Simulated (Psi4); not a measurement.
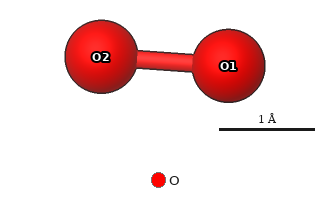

The structure as given in the input (ball-and-stick view, seen at an oblique angle; atoms are numbered from 1 in the order of the input). Bond lengths as drawn: O–O 1.34 Å.

## Optimise calculation of O2 (charge −1) (part 1 of 2)

- system: O2 (superoxide), charge −1, multiplicity 2
- method: SVWN-RPA/def2-SVP, UKS (Psi4 1.11)

The run did not end well. The geometry comes from this level: GFN2-xTB.

### The input (o2.py)
```python
import psi4

psi4.set_memory('1600 MB')
psi4.set_num_threads(1)
psi4.core.set_output_file('o2.out', False)

molecule = psi4.geometry("""
-1 2
O      0.000000     0.000000     0.000000
O      0.000000     0.000000     1.341480
units angstrom
""")

options = {'basis': 'def2-SVP', 'reference': 'uks', 'geom_maxiter': 60}
psi4.set_options(options)

energy_value, wavefunction = psi4.optimize("SVWN", molecule=molecule, return_wfn=True)
print(f'SVWN energy: {energy_value:.10f} Eh')
molecule.save_xyz_file('final.xyz', False)
for k, v in sorted(psi4.core.scalar_variables().items()):
    print(f'{k:45s} {v:18.10f}')
```

Hardware: 1 thread of Intel Xeon (Emerald Rapids), 12 GiB of memory available, shared host.

Run as:
```bash
python o2.py
```

### Output
```
gradient() will perform analytic gradient computation.

   => Loading Basis Set <=

    Name: DEF2-SVP
    Role: ORBITAL
    Keyword: BASIS

         ---------------------------------------------------------
                                   SCF
                              UKS Reference
                        1 Threads,   1525 MiB Core
         ---------------------------------------------------------

  ==> Geometry <==

    Molecular point group: d2h
    Full point group: D_inf_h

    Geometry (in Angstrom), charge = -1, multiplicity = 2:

       Center              X                  Y                   Z               Mass
    ------------   -----------------  -----------------  -----------------  -----------------
         O            0.000000000000     0.000000000000    -0.670740000000    15.994914619570
         O            0.000000000000     0.000000000000     0.670740000000    15.994914619570

  Running in d2h symmetry.

  Rotational constants: A = ************  B =      1.17132  C =      1.17132 [cm^-1]
  Rotational constants: A = ************  B =  35115.33892  C =  35115.33892 [MHz]
  Nuclear repulsion =   25.246251515400900

  Charge       = -1
  Multiplicity = 2
  Electrons    = 17
  Nalpha       = 9
  Nbeta        = 8

  ==> Algorithm <==

  SCF Algorithm Type is DF.
  DIIS enabled.
  MOM disabled.
  Fractional occupation disabled.
  Guess Type is SAD.
  Energy threshold   = 1.00e-08
  Density threshold  = 1.00e-08
  Integral threshold = 1.00e-12

  ==> Primary Basis <==

  Basis Set: DEF2-SVP
    Blend: DEF2-SVP
    Number of shells: 12
    Number of basis functions: 28
    Number of Cartesian functions: 30
    Spherical Harmonics?: true
    Max angular momentum: 2

  ==> DFT Potential <==

   => LibXC <=

    Version 7.1.2

   => Composite Functional: SVWN <=

    Slater exchange
    Vosko, Wilk & Nusair (VWN5_RPA)

    Deriv               =              1
    GGA                 =          FALSE
    Meta                =          FALSE

    Exchange Hybrid     =          FALSE
    MP2 Hybrid          =          FALSE

   => Exchange Functionals <=

    1.0000         XC_LDA_X

   => Correlation Functionals <=

    1.0000   XC_LDA_C_VWN_RPA

   => LibXC Density Thresholds  <==

    XC_LDA_C_VWN_RPA:  1.00E-15
    XC_LDA_X:  1.00E-15

   => Molecular Quadrature <=

    Radial Scheme          =       TREUTLER
    Pruning Scheme         =           NONE
    Nuclear Scheme         =       TREUTLER

    Blocking Scheme        =         OCTREE
    BS radius alpha        =              1
    Pruning alpha          =              1
    Radial Points          =             75
    Spherical Points       =            302
    Total Points           =          41454
    Total Blocks           =            362
    Max Points             =            256
    Max Functions          =             28
    Weights Tolerance      =       1.00E-15

   => Loading Basis Set <=

    Name: (DEF2-SVP AUX)
    Role: JKFIT
    Keyword: DF_BASIS_SCF

  ==> Integral Setup <==

  DFHelper Memory: AOs need 0.001 GiB; user supplied 1.110 GiB.
  SCF_SUBTYPE=INCORE selected. In-core MEM_DF algorithm will be used.
  Using in-core AOs.

  ==> MemDFJK: Density-Fitted J/K Matrices <==

    J tasked:                   Yes
    K tasked:                    No
    wK tasked:                   No
    Memory [MiB]:              1136
    Algorithm:                 Core
    Schwarz Cutoff:           1E-12
    Mask sparsity (%):       0.0000
    Fitting Condition:        1E-10

   => Auxiliary Basis Set <=

  Basis Set: (DEF2-SVP AUX)
    Blend: DEF2-UNIVERSAL-JKFIT
    Number of shells: 50
    Number of basis functions: 154
    Number of Cartesian functions: 186
    Spherical Harmonics?: true
    Max angular momentum: 4

  Cached 100.0% of DFT collocation blocks in 0.008 [GiB].

  Minimum eigenvalue in the overlap matrix is 3.9760394757E-02.
  Reciprocal condition number of the overlap matrix is 1.4986666624E-02.
    Using symmetric orthogonalization.

  ==> Pre-Iterations <==

  SCF Guess: Superposition of Atomic Densities via on-the-fly atomic UHF (no occupation information).

   -------------------------
    Irrep   Nso     Nmo
   -------------------------
     Ag         7       7
     B1g        1       1
     B2g        3       3
     B3g        3       3
     Au         1       1
     B1u        7       7
     B2u        3       3
     B3u        3       3
   -------------------------
    Total      28      28
   -------------------------

  ==> Iterations <==

                           Total Energy        Delta E     RMS |[F,P]|

   @DF-UKS iter SAD:  -148.99811862308604   -1.48998e+02   0.00000e+00
    Occupation by irrep:
             Ag   B1g   B2g   B3g    Au   B1u   B2u   B3u
    DOCC [     3,    0,    1,    0,    0,    2,    1,    1 ]
    SOCC [     0,    0,    0,    1,    0,    0,    0,    0 ]
    NA   [     3,    0,    1,    1,    0,    2,    1,    1 ]
    NB   [     3,    0,    1,    0,    0,    2,    1,    1 ]

   @DF-UKS iter   1:  -149.33536827921856   -3.37250e-01   4.59060e-02 DIIS/ADIIS
   @DF-UKS iter   2:  -149.30045736467147    3.49109e-02   5.43181e-02 DIIS/ADIIS
    Occupation by irrep:
             Ag   B1g   B2g   B3g    Au   B1u   B2u   B3u
    DOCC [     3,    0,    0,    1,    0,    2,    1,    1 ]
    SOCC [     0,    0,    1,    0,    0,    0,    0,    0 ]
    NA   [     3,    0,    1,    1,    0,    2,    1,    1 ]
    NB   [     3,    0,    0,    1,    0,    2,    1,    1 ]

   @DF-UKS iter   3:  -149.44944560377402   -1.48988e-01   4.68581e-03 DIIS/ADIIS
   @DF-UKS iter   4:  -149.44874086262797    7.04741e-04   6.18009e-03 DIIS/ADIIS
    Occupation by irrep:
             Ag   B1g   B2g   B3g    Au   B1u   B2u   B3u
    DOCC [     3,    0,    1,    0,    0,    2,    1,    1 ]
    SOCC [     0,    0,    0,    1,    0,    0,    0,    0 ]
    NA   [     3,    0,    1,    1,    0,    2,    1,    1 ]
    NB   [     3,    0,    1,    0,    0,    2,    1,    1 ]

   @DF-UKS iter   5:  -149.44984268085082   -1.10182e-03   3.76629e-03 DIIS/ADIIS
   @DF-UKS iter   6:  -149.44846027352608    1.38241e-03   6.61236e-03 DIIS/ADIIS
    Occupation by irrep:
             Ag   B1g   B2g   B3g    Au   B1u   B2u   B3u
    DOCC [     3,    0,    0,    1,    0,    2,    1,    1 ]
    SOCC [     0,    0,    1,    0,    0,    0,    0,    0 ]
    NA   [     3,    0,    1,    1,    0,    2,    1,    1 ]
    NB   [     3,    0,    0,    1,    0,    2,    1,    1 ]

   @DF-UKS iter   7:  -149.44960883340812   -1.14856e-03   4.37983e-03 DIIS/ADIIS
   @DF-UKS iter   8:  -149.44909518166494    5.13652e-04   5.48975e-03 DIIS/ADIIS
   @DF-UKS iter   9:  -149.44916530636334   -7.01247e-05   5.35123e-03 DIIS/ADIIS
    Occupation by irrep:
             Ag   B1g   B2g   B3g    Au   B1u   B2u   B3u
    DOCC [     3,    0,    1,    0,    0,    2,    1,    1 ]
    SOCC [     0,    0,    0,    1,    0,    0,    0,    0 ]
    NA   [     3,    0,    1,    1,    0,    2,    1,    1 ]
    NB   [     3,    0,    1,    0,    0,    2,    1,    1 ]

   @DF-UKS iter  10:  -149.44894211323489    2.23193e-04   5.77947e-03 DIIS/ADIIS
   @DF-UKS iter  11:  -149.44940195681022   -4.59844e-04   4.85743e-03 DIIS/ADIIS
    Occupation by irrep:
             Ag   B1g   B2g   B3g    Au   B1u   B2u   B3u
    DOCC [     3,    0,    0,    1,    0,    2,    1,    1 ]
    SOCC [     0,    0,    1,    0,    0,    0,    0,    0 ]
    NA   [     3,    0,    1,    1,    0,    2,    1,    1 ]
    NB   [     3,    0,    0,    1,    0,    2,    1,    1 ]

   @DF-UKS iter  12:  -149.44992130364938   -5.19347e-04   3.53754e-03 DIIS/ADIIS
   @DF-UKS iter  13:  -149.44586157117033    4.05973e-03   9.95454e-03 DIIS/ADIIS
   @DF-UKS iter  14:  -149.44700259968343   -1.14103e-03   8.64691e-03 DIIS/ADIIS
   @DF-UKS iter  15:  -149.44853034933556   -1.52775e-03   6.49498e-03 DIIS/ADIIS
   @DF-UKS iter  16:  -149.44806024446461    4.70105e-04   7.22559e-03 DIIS/ADIIS
    Occupation by irrep:
             Ag   B1g   B2g   B3g    Au   B1u   B2u   B3u
    DOCC [     3,    0,    1,    0,    0,    2,    1,    1 ]
    SOCC [     0,    0,    0,    1,    0,    0,    0,    0 ]
    NA   [     3,    0,    1,    1,    0,    2,    1,    1 ]
    NB   [     3,    0,    1,    0,    0,    2,    1,    1 ]

   @DF-UKS iter  17:  -149.44935719519293   -1.29695e-03   4.95429e-03 DIIS/ADIIS
   @DF-UKS iter  18:  -149.44879518624342    5.62009e-04   6.04448e-03 DIIS/ADIIS
   @DF-UKS iter  19:  -149.44940248269270   -6.07296e-04   4.85602e-03 DIIS/ADIIS
    Occupation by irrep:
             Ag   B1g   B2g   B3g    Au   B1u   B2u   B3u
    DOCC [     3,    0,    0,    1,    0,    2,    1,    1 ]
    SOCC [     0,    0,    1,    0,    0,    0,    0,    0 ]
    NA   [     3,    0,    1,    1,    0,    2,    1,    1 ]
    NB   [     3,    0,    0,    1,    0,    2,    1,    1 ]

   @DF-UKS iter  20:  -149.44869775927052    7.04723e-04   6.21397e-03 DIIS/ADIIS
    Occupation by irrep:
             Ag   B1g   B2g   B3g    Au   B1u   B2u   B3u
    DOCC [     3,    0,    1,    0,    0,    2,    1,    1 ]
    SOCC [     0,    0,    0,    1,    0,    0,    0,    0 ]
    NA   [     3,    0,    1,    1,    0,    2,    1,    1 ]
    NB   [     3,    0,    1,    0,    0,    2,    1,    1 ]

   @DF-UKS iter  21:  -149.44862588759764    7.18717e-05   6.33583e-03 DIIS/ADIIS
   @DF-UKS iter  22:  -149.44834559270447    2.80295e-04   6.79177e-03 DIIS/ADIIS
   @DF-UKS iter  23:  -149.44821764153698    1.27951e-04   6.98965e-03 DIIS/ADIIS
    Occupation by irrep:
             Ag   B1g   B2g   B3g    Au   B1u   B2u   B3u
    DOCC [     3,    0,    0,    1,    0,    2,    1,    1 ]
    SOCC [     0,    0,    1,    0,    0,    0,    0,    0 ]
    NA   [     3,    0,    1,    1,    0,    2,    1,    1 ]
    NB   [     3,    0,    0,    1,    0,    2,    1,    1 ]

   @DF-UKS iter  24:  -149.44851038013607   -2.92739e-04   6.52767e-03 DIIS/ADIIS
   @DF-UKS iter  25:  -149.44792816407821    5.82216e-04   7.41801e-03 DIIS/ADIIS
   @DF-UKS iter  26:  -149.44819175417086   -2.63590e-04   7.02886e-03 DIIS/ADIIS
   @DF-UKS iter  27:  -149.44818784404555    3.91013e-06   7.03479e-03 DIIS/ADIIS
   @DF-UKS iter  28:  -149.44698101842826    1.20683e-03   8.67312e-03 DIIS/ADIIS
    Occupation by irrep:
             Ag   B1g   B2g   B3g    Au   B1u   B2u   B3u
    DOCC [     3,    0,    1,    0,    0,    2,    1,    1 ]
    SOCC [     0,    0,    0,    1,    0,    0,    0,    0 ]
    NA   [     3,    0,    1,    1,    0,    2,    1,    1 ]
    NB   [     3,    0,    1,    0,    0,    2,    1,    1 ]

   @DF-UKS iter  29:  -149.44693880644090    4.22120e-05   8.72485e-03 DIIS/ADIIS
    Occupation by irrep:
             Ag   B1g   B2g   B3g    Au   B1u   B2u   B3u
    DOCC [     3,    0,    0,    1,    0,    2,    1,    1 ]
    SOCC [     0,    0,    1,    0,    0,    0,    0,    0 ]
    NA   [     3,    0,    1,    1,    0,    2,    1,    1 ]
    NB   [     3,    0,    0,    1,    0,    2,    1,    1 ]

   @DF-UKS iter  30:  -149.44993209351156   -2.99329e-03   3.50493e-03 DIIS/ADIIS
   @DF-UKS iter  31:  -149.44814975088403    1.78234e-03   7.09201e-03 DIIS/ADIIS
   @DF-UKS iter  32:  -149.44868250214154   -5.32751e-04   6.23968e-03 DIIS/ADIIS
    Occupation by irrep:
             Ag   B1g   B2g   B3g    Au   B1u   B2u   B3u
    DOCC [     3,    0,    1,    0,    0,    2,    1,    1 ]
    SOCC [     0,    0,    0,    1,    0,    0,    0,    0 ]
    NA   [     3,    0,    1,    1,    0,    2,    1,    1 ]
    NB   [     3,    0,    1,    0,    0,    2,    1,    1 ]

   @DF-UKS iter  33:  -149.44929787827078   -6.15376e-04   5.08057e-03 DIIS/ADIIS
   @DF-UKS iter  34:  -149.44852671368091    7.71165e-04   6.50089e-03 DIIS/ADIIS
   @DF-UKS iter  35:  -149.44858029536746   -5.35817e-05   6.41241e-03 DIIS/ADIIS
   @DF-UKS iter  36:  -149.44852888873893    5.14066e-05   6.49731e-03 DIIS/ADIIS
    Occupation by irrep:
             Ag   B1g   B2g   B3g    Au   B1u   B2u   B3u
    DOCC [     3,    0,    0,    1,    0,    2,    1,    1 ]
    SOCC [     0,    0,    1,    0,    0,    0,    0,    0 ]
    NA   [     3,    0,    1,    1,    0,    2,    1,    1 ]
    NB   [     3,    0,    0,    1,    0,    2,    1,    1 ]

   @DF-UKS iter  37:  -149.44878958053778   -2.60692e-04   6.05454e-03 DIIS/ADIIS
   @DF-UKS iter  38:  -149.44896158562148   -1.72005e-04   5.74319e-03 DIIS/ADIIS
    Occupation by irrep:
             Ag   B1g   B2g   B3g    Au   B1u   B2u   B3u
    DOCC [     3,    0,    1,    0,    0,    2,    1,    1 ]
    SOCC [     0,    0,    0,    1,    0,    0,    0,    0 ]
    NA   [     3,    0,    1,    1,    0,    2,    1,    1 ]
    NB   [     3,    0,    1,    0,    0,    2,    1,    1 ]
```

Cost: the Psi4 run behind this (2 atoms in its input) lasted 6.6 s of wall time on one thread of Intel Xeon Platinum 8559C (Emerald Rapids). The machine was shared with other jobs, which can slow a run.
